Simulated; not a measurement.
# Geometry relaxation of GdZn (part 1 of 2)

- system: GdZn (Pm-3m, 2 atoms in the cell)
- method: DFT PBEsol, scalar-relativistic, plane waves, PAW, spin-polarised

The structure was built on a prototype by a generator; it need not be a known phase. Figures and captions count atoms from 1; the log counts them from 0 in places.

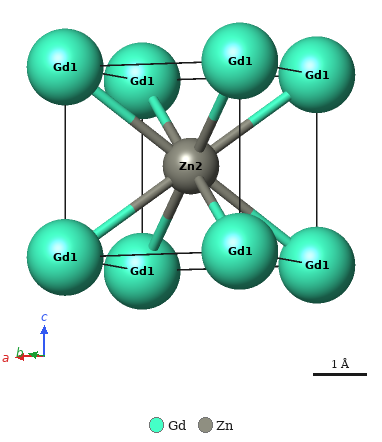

Figure 1. The structure as given in the input (ball-and-stick view of the cell of the calculation, seen at an oblique angle; atoms are numbered from 1 in the order of the input). An atom can appear more than once, as a periodic image. Near neighbours in the periodic cell (some may lie outside the picture): Gd has 8 Zn at 3.14 Å; Zn has 8 Gd at 3.14 Å.

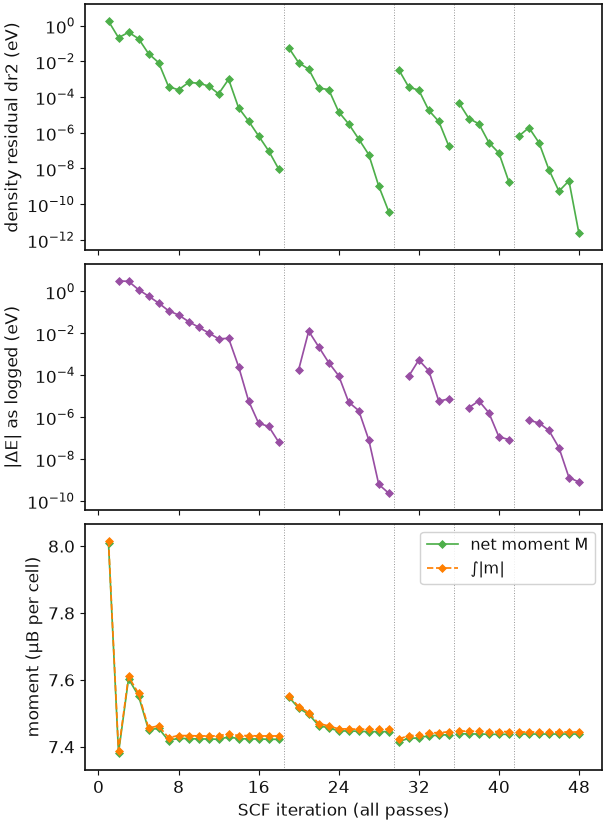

Figure 2. Convergence of the self-consistent field: density residual dr2, size of the energy change and magnetic moment against the SCF iteration. The dotted lines part the SCF passes of the relaxation: geometry steps, rejected trials and re-solves on a re-selected basis. The 5 passes take 6 to 18 iterations each, 48 in all. The net moment goes from 8.0 to 7.4 μB per cell.

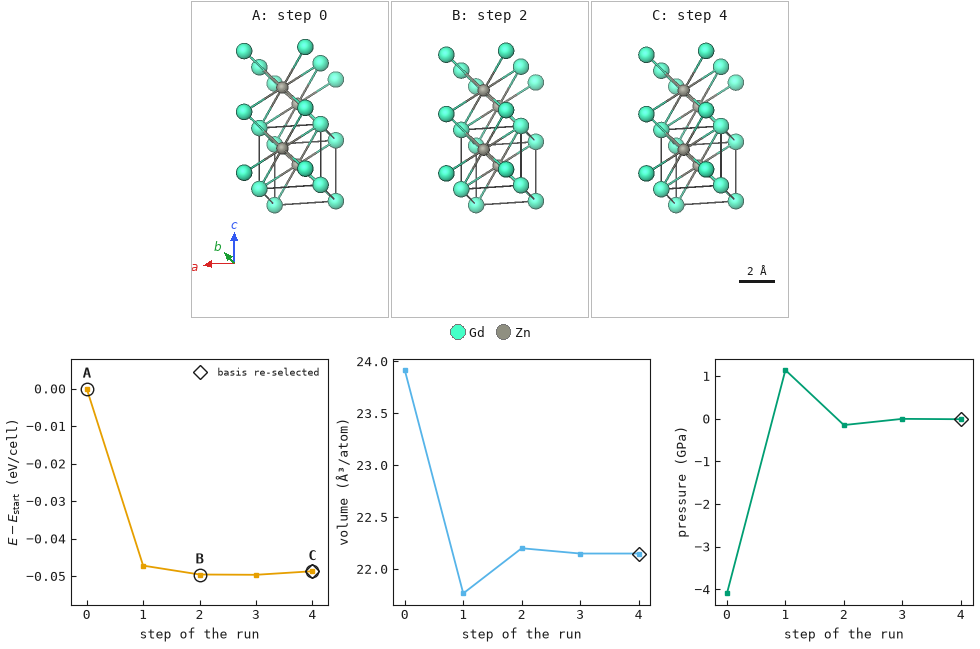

Figure 3. Frames of the relaxation (ball-and-stick view of the cell of the calculation, repeated 1 × 2 × 2, seen at an oblique angle) above the curves, on which the letters mark them (the first geometry is step 0 here and step 1 in the log).

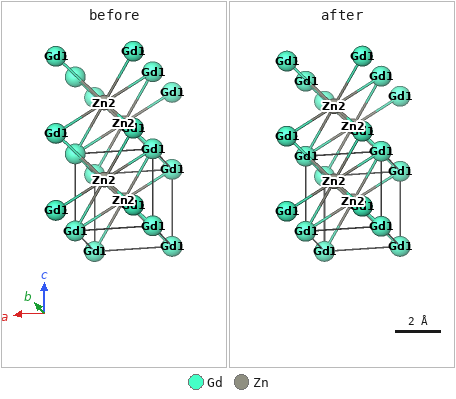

Figure 4. Before (left) and after (right) the relaxation, at one scale (ball-and-stick view of the cell of the calculation, repeated 1 × 2 × 2, seen at an oblique angle). Over 3 geometry steps the energy falls by 49.6 meV per cell of the calculation. All forces vanish by symmetry, so only the cell relaxes. The pressure goes from −4.10 to −0.01 GPa. No atom moves by more than 0.005 Å relative to the cell. Cell: a = b = c 3.630 → 3.538 Å (−2.5 %). Volume −7.4 %. Among the contacts that change: Gd1–Zn2 3.144 → 3.064 Å. The space group stays Pm-3m (No. 221). A last SCF at the same geometry on a re-selected plane-wave basis shifts the energy by +0.9 meV per cell of the calculation. (Atoms are counted from 1 in the order of the input.)

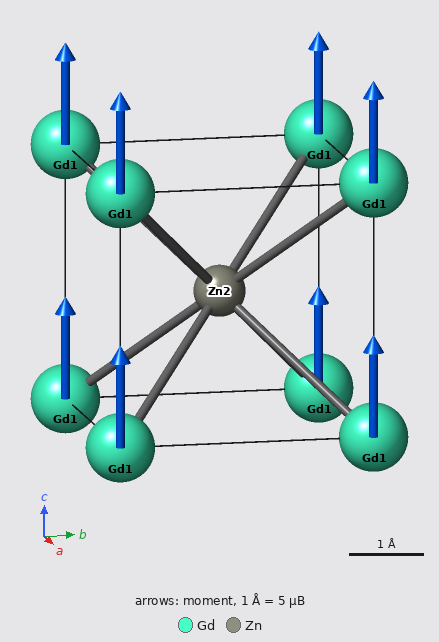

Figure 5. Magnetic moments of the sites as blue arrows (ball-and-stick view of the cell of the calculation, seen slightly off an axis; atoms are numbered from 1 in the order of the input); small moments hardly show. The run is collinear, so the axis drawn is arbitrary. Site moments: Gd1 (7.11 μB). They are counted near the atoms and needn't add up to the moment of the cell.

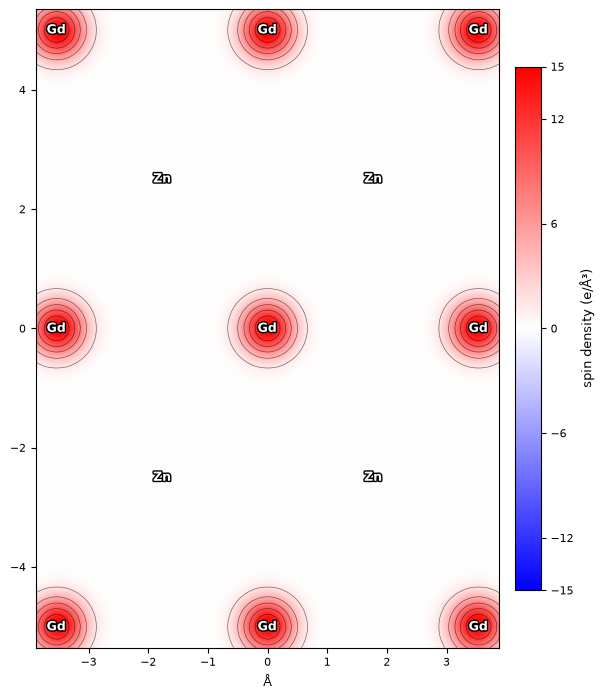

Figure 6. Spin density on the (11̄0) plane of the conventional cell. The section cuts through Gd and Zn sites. The cell of the calculation (2 atoms) carries 7.4 μB net. The fields are those of the smooth PAW valence density.

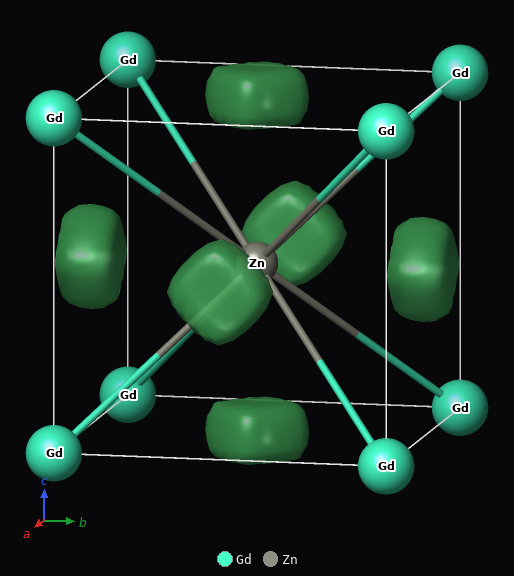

Figure 7. Isosurface of the electron localisation function at 0.45 (green), seen slightly off an axis. Core shells and regions of very low density are left out. Sticks mark near contacts. The outline is the cell set on symmetry axes. Profiles from the grid: Gd–Zn (3.06 Å): the ELF is about 0.15 at the midpoint; no shared electron pair.

These pictures come from the run below.

### The input
```yaml
crystal:
  lattice:
    - [3.63002143, 0.0, 0.0]
    - [0.0, 3.63002143, 0.0]
    - [0.0, 0.0, 3.63002143]
  atoms:
    - { symbol: Gd, position: [0.0, 0.0, 0.0], spin: 7.86 }
    - { symbol: Zn, position: [0.5, 0.5, 0.5] }
basis:
  ecutwfc: 420
kpoints:
  mp_grid: { grid: [8, 8, 8] }
hamiltonian:
  xc: pbesol
scf:
  occupations: { method: gaussian, width: 0.05 }
  lower_state_search: "off"
output:
  forces: true
  stress: true
  eigenvalues: true
  populations: true
  hubbard: { sites: [{ species: Gd, l: f }] }
  write_density: true
  write_potential: true
  elf: true
  volumetric_format: npy
magnetization:
  spin_polarized: true
relax:
  adjacent_minimum: "off"
  f_tol: 0.005
  max_steps: 80
  cell: { stress_tol: 0.05 }
```

Command:
```bash
dft run input.yaml --threads 8 --pin off --max-ram 14336MiB --backend cpu --events-out ev --progress --plain --runs-dir out
```

### The program's output
```
Gd: projections on atomic orbitals take those of the free atom [Kr 4d10] 4f7 5s2 5p6 5d1 6s2, of charge +0.00 (hamiltonian.pseudopotentials.projection_atoms); the dataset's partial waves leave at most 2.5e-4 of an orbital's norm unspanned inside its sphere
Engine: dft, aarch64-unknown-linux-gnu
Pseudopotentials: kind: paw
Pseudopotential: Gd, paw, valence charge 18, recommended cutoff 420 eV (normal), Gd.paw
Pseudopotential: Zn, paw, valence charge 12, recommended cutoff 420 eV (normal), Zn.paw
Functional definition: PBEsol
  exchange = pbesol_x
  correlation = pbesol_c
Crystal: 2 atoms, lattice volume = 47.833 Å³
Basis set: ecut = 420 eV, 925 PW (Γ), exchange–correlation on 50×50×50 points (8 copies of the dense FFT grid, shifted against one another)
Bands: 23, of which v1, the nominal top of the filled ones, is band 15 counted from 1 (14 counted from 0)
Symmetry: 48 space group operations
Space group: Pm-3m (ITA 221), of the structure as read, at distance tolerance 3.6e-5 Å
Magnetic group: BNS 221.92 (UNI 1594), of the structure as read, at distance tolerance 3.6e-5 Å
k-points: 35 of 512
Non-local potential: Gd, projectors of the file, l = 0: 3, l = 1: 2, l = 2: 2, l = 3: 3
Non-local potential: Zn, projectors of the file, l = 0: 2, l = 1: 2, l = 2: 3, l = 3: 1
PAW form: soft (Blöchl's): semilocal exchange-correlation on the pseudo side does not see the compensation charge
PAW frozen core: Gd, regenerated for the run's functional, and the local potential with it (the file was generated under x = pbe(κ = 0.804, μ = 0.2195149727645171), c = pbe(β = 0.06672455060314922))
PAW frozen core: Zn, regenerated for the run's functional, and the local potential with it (the file was generated under x = pbe(κ = 0.804, μ = 0.2195149727645171), c = pbe(β = 0.06672455060314922))
PAW one-centre angular grid: Gd, 590 points (default); XC on 64 Gauss nodes
PAW one-centre angular grid: Zn, 590 points (default); XC on 64 Gauss nodes
Initial density: superposition of atomic densities (chi_scale 0.1, normalization cell)
Starting moments: Σ|m| = 7.86 μB on 1 of 2 sites
Initial wavefunctions: pseudopotential atomic-orbital guess
Functional: x = pbesol(κ = 0.804, μ = 0.12345679012345678), c = pbesol(β = 0.046)
SCF iter   1: F=—  HF=-12507.313469 eV  |F-HF|=—  |Δ(HF+E_count)|=         —  Δρ=2.22e-1 (↑1.74e-1 ↓2.22e-1)  dr2=1.76e0  dr2_m=1.70e1  M=8.009 μB ∫|m|=8.016 μB  β_m=1.00  ethr=3.10e-3  ⟨swp⟩=5.9  Hψ=6615  notcnv=0
preconditioner: auto → Kerker (q_TF=auto, 2.524 Å⁻¹)  [metal: Δε(μ)=0.018 eV  Ē_g=9.726 eV  σ=0.050 eV  W_gap=0.20  n_scr=18 (ndim 8)  ℏωp=28.4 eV  f_vac=0.000  D(μ)=1.55/eV (n_scr^D=6)]
spin=Collinear: Kerker preconditioning applied to the charge; magnetization (m = ρ↑ − ρ↓) channel mixes plain (no charge-response kernel on spin).
SCF iter   2: F=—  HF=-12504.181258 eV  |F-HF|=—  |Δ(HF+E_count)|=    3.13e0  Δρ=1.37e-2 (↑1.30e-2 ↓1.37e-2)  dr2=2.09e-1  dr2_m=4.05e-2  M=7.381 μB ∫|m|=7.388 μB  β_m=0.30  ethr=3.10e-3  ⟨swp⟩=2.6  Hψ=3924  notcnv=0  defer=83
SCF iter   3: F=—  HF=-12507.182461 eV  |F-HF|=—  |Δ(HF+E_count)|=    3.00e0  Δρ=2.58e-2 (↑7.78e-3 ↓2.58e-2)  dr2=4.19e-1  dr2_m=6.21e-2  M=7.603 μB ∫|m|=7.610 μB  β_m=0.30  ethr=6.98e-4  ⟨swp⟩=2.8  Hψ=3723  notcnv=0  defer=82
SCF iter   4: F=—  HF=-12508.384927 eV  |F-HF|=—  |Δ(HF+E_count)|=    1.20e0  Δρ=1.64e-2 (↑5.88e-3 ↓1.64e-2)  dr2=1.85e-1  dr2_m=2.77e-2  M=7.552 μB ∫|m|=7.559 μB  β_m=0.30  ethr=6.98e-4  ⟨swp⟩=2.2  Hψ=3020  notcnv=0  defer=75
SCF iter   5: F=—  HF=-12508.973133 eV  |F-HF|=—  |Δ(HF+E_count)|=   5.88e-1  Δρ=9.48e-3 (↑9.48e-3 ↓3.52e-3)  dr2=2.67e-2  dr2_m=1.18e-2  M=7.450 μB ∫|m|=7.456 μB  β_m=0.30  ethr=6.16e-4  ⟨swp⟩=2.4  Hψ=3420  notcnv=0  defer=75
SCF iter   6: F=—  HF=-12509.250295 eV  |F-HF|=—  |Δ(HF+E_count)|=   2.77e-1  Δρ=7.00e-3 (↑7.00e-3 ↓3.06e-3)  dr2=8.53e-3  dr2_m=9.41e-3  M=7.455 μB ∫|m|=7.462 μB  β_m=1.00  ethr=8.92e-5  ⟨swp⟩=2.5  Hψ=2905  notcnv=0  defer=78
SCF iter   7: F=—  HF=-12509.368106 eV  |F-HF|=—  |Δ(HF+E_count)|=   1.18e-1  Δρ=1.23e-3 (↑1.23e-3 ↓6.29e-4)  dr2=3.80e-4  dr2_m=2.60e-4  M=7.418 μB ∫|m|=7.427 μB  β_m=0.30  ethr=2.84e-5  ⟨swp⟩=2.5  Hψ=3034  notcnv=0  defer=78
SCF iter   8: F=—  HF=-12509.442245 eV  |F-HF|=—  |Δ(HF+E_count)|=   7.41e-2  Δρ=1.32e-3 (↑7.85e-4 ↓1.32e-3)  dr2=2.52e-4  dr2_m=4.04e-4  M=7.425 μB ∫|m|=7.433 μB  β_m=1.00  ethr=1.27e-6  ⟨swp⟩=2.0  Hψ=2869  notcnv=0  defer=78
SCF iter   9: F=—  HF=-12509.478224 eV  |F-HF|=—  |Δ(HF+E_count)|=   3.60e-2  Δρ=1.09e-3 (↑3.03e-4 ↓1.09e-3)  dr2=6.55e-4  dr2_m=8.68e-5  M=7.424 μB ∫|m|=7.433 μB  β_m=1.00  ethr=8.39e-7  ⟨swp⟩=2.4  Hψ=2911  notcnv=0  defer=78
SCF iter  10: F=—  HF=-12509.497490 eV  |F-HF|=—  |Δ(HF+E_count)|=   1.93e-2  Δρ=6.12e-4 (↑4.04e-4 ↓6.12e-4)  dr2=5.90e-4  dr2_m=5.81e-6  M=7.423 μB ∫|m|=7.432 μB  β_m=1.00  ethr=8.39e-7  ⟨swp⟩=2.0  Hψ=2801  notcnv=0  defer=78
SCF iter  11: F=—  HF=-12509.507927 eV  |F-HF|=—  |Δ(HF+E_count)|=   1.04e-2  Δρ=4.61e-4 (↑4.50e-4 ↓4.61e-4)  dr2=4.15e-4  dr2_m=1.36e-6  M=7.423 μB ∫|m|=7.432 μB  β_m=0.30  ethr=8.39e-7  ⟨swp⟩=2.1  Hψ=2772  notcnv=0  defer=78
Mixer restart at iter 11: flushing history
spin-set hold released at iteration 11 (site moments contracting): the magnetisation degrees of freedom join the quasi-Newton model from the next iteration; the mixer history was flushed
SCF iter  12: F=—  HF=-12509.513336 eV  |F-HF|=—  |Δ(HF+E_count)|=   5.41e-3  Δρ=2.93e-4 (↑2.93e-4 ↓2.48e-4)  dr2=1.51e-4  dr2_m=2.82e-6  M=7.422 μB ∫|m|=7.432 μB  β_m=0.65  ethr=8.39e-7  ⟨swp⟩=2.0  Hψ=2284  notcnv=0  defer=78
SCF iter  13: F=—  HF=-12509.519026 eV  |F-HF|=—  |Δ(HF+E_count)|=   5.69e-3  Δρ=1.05e-3 (↑4.37e-4 ↓1.05e-3)  dr2=9.83e-4  dr2_m=5.01e-5  M=7.429 μB ∫|m|=7.439 μB  β_m=0.49  ethr=5.03e-7  ⟨swp⟩=2.3  Hψ=3195  notcnv=0  defer=78
SCF iter  14: F=—  HF=-12509.518773 eV  |F-HF|=—  |Δ(HF+E_count)|=   2.52e-4  Δρ=1.31e-4 (↑8.39e-5 ↓1.31e-4)  dr2=2.45e-5  dr2_m=1.21e-6  M=7.424 μB ∫|m|=7.433 μB  β_m=0.73  ethr=5.03e-7  ⟨swp⟩=2.1  Hψ=2864  notcnv=0  defer=78
SCF iter  15: F=—  HF=-12509.518768 eV  |F-HF|=—  |Δ(HF+E_count)|=   5.78e-6  Δρ=5.30e-5 (↑5.30e-5 ↓3.91e-5)  dr2=4.43e-6  dr2_m=3.10e-7  M=7.423 μB ∫|m|=7.433 μB  β_m=0.80  ethr=8.15e-8  ⟨swp⟩=1.5  Hψ=1868  notcnv=0  defer=78
SCF iter  16: F=—  HF=-12509.518768 eV  |F-HF|=—  |Δ(HF+E_count)|=   5.00e-7  Δρ=4.99e-5 (↑1.04e-5 ↓4.99e-5)  dr2=6.55e-7  dr2_m=3.26e-7  M=7.423 μB ∫|m|=7.432 μB  β_m=0.90  ethr=1.48e-8  ⟨swp⟩=2.0  Hψ=2476  notcnv=0  defer=78
SCF iter  17: F=—  HF=-12509.518768 eV  |F-HF|=—  |Δ(HF+E_count)|=   3.57e-7  Δρ=1.11e-5 (↑9.63e-6 ↓1.11e-5)  dr2=9.62e-8  dr2_m=3.33e-9  M=7.422 μB ∫|m|=7.432 μB  β_m=0.73  ethr=3.33e-10  ⟨swp⟩=10.7  Hψ=11828  notcnv=0
SCF iter  18: F=-12509.518768 eV  HF=-12509.518768 eV  |F-HF|=1.19e-8  |Δ(HF+E_count)|=   6.34e-8  Δρ=3.34e-6 (↑2.49e-6 ↓3.34e-6)  dr2=9.31e-9  dr2_m=8.27e-10  M=7.422 μB ∫|m|=7.432 μB  ethr=3.21e-10  ⟨swp⟩=9.2  Hψ=10010  notcnv=0
SCF 1 converged in 18 iterations: F = -12509.518768 eV  dr2 = 9.31e-9
  greatest PAW one-centre occupation: 0.999 electrons in one spin orbital (limit 2), on the Gd atom at site 0 (counted from 0), in its partial waves of l = 0
relax step   1: F+E_penalty+E_count = -12509.51876836 eV  Δ(F+E_penalty+E_count) = +0.000e0 eV  max|allowed force component| = 1.033e-28 eV/Å  Δτ_max = 0.0000 Å  P = -4.096 GPa  Ω = 47.833 Å³  (18 SCF iters, dr2 threshold 1.00e-7 eV, accepted)
Crystal: 2 atoms, lattice volume = 43.530 Å³
Basis set: ecut = 420 eV, 847 PW (Γ), exchange–correlation on 50×50×50 points (8 copies of the dense FFT grid, shifted against one another)
Initial density: handed on by an earlier stage of this run
Starting moments: Σ|m| = 7.86 μB on 1 of 2 sites; this step starts from the density that it was given
Initial wavefunctions: those handed on with the density
iter 1 solved again at ethr=1.88e-4 eV; its pass at ethr=3.10e-3 eV (dr2=5.63e-2 eV) is discarded
```

The PBEsol cell relaxation behind this (2 atoms in its input) needed 4.8 s on 8 threads of Arm Neoverse V2, with a peak memory of 0.44 GiB. The host was shared, and the program was a development build.
